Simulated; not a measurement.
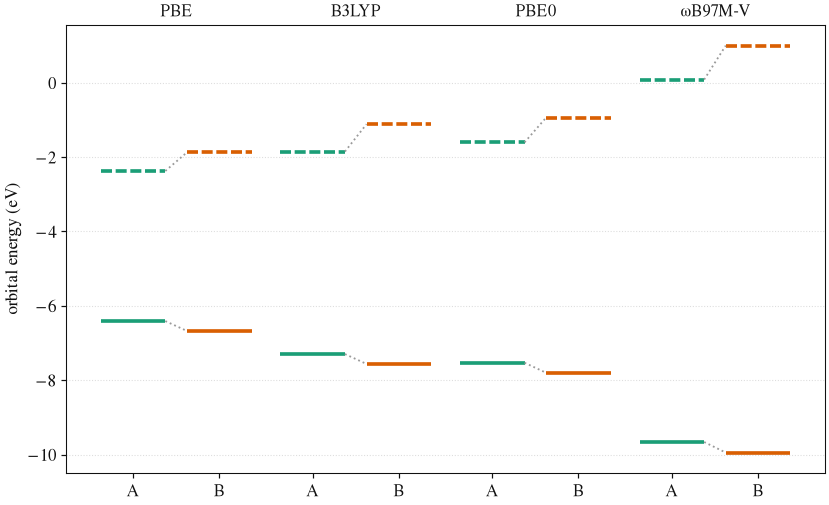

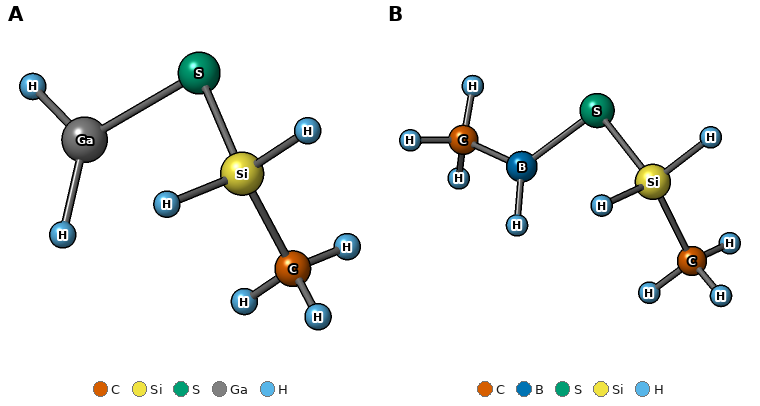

One change: A, CH₇GaSSi (SMILES C[SiH2][S][GaH2]), becomes B, C₂H₉BSSi (SMILES CBS[SiH2]C). GaH₂ on S is replaced by CH₄B (bound through B). HOMO (solid) and LUMO (dashed) computed in def2-TZVPP at PBE0-D4/def2-TZVP geometries, both minima by their frequencies, gas phase. Empty levels above zero depend strongly on the basis.

### What does the change do to HOMO and LUMO?

PBE: the HOMO falls by 0.26 eV, the LUMO rises by 0.50 eV, and the separation goes from 4.04 to 4.80 eV. B3LYP: the HOMO falls by 0.27 eV, the LUMO rises by 0.74 eV, and the separation goes from 5.45 to 6.45 eV. PBE0: the HOMO falls by 0.27 eV, the LUMO rises by 0.67 eV, and the separation goes from 5.93 to 6.86 eV. ωB97M-V: the HOMO falls by 0.28 eV, the LUMO rises by 0.91 eV, and the separation goes from 9.75 to 10.95 eV.

### Do the functionals agree on the effect?

They agree on the direction for both levels; the HOMO shift lies between −0.28 and −0.26 eV and the LUMO shift between 0.50 and 0.91 eV, while the separations themselves differ by up to 6.1 eV between functionals.

Known limits of this run: one conformer of each flexible molecule.
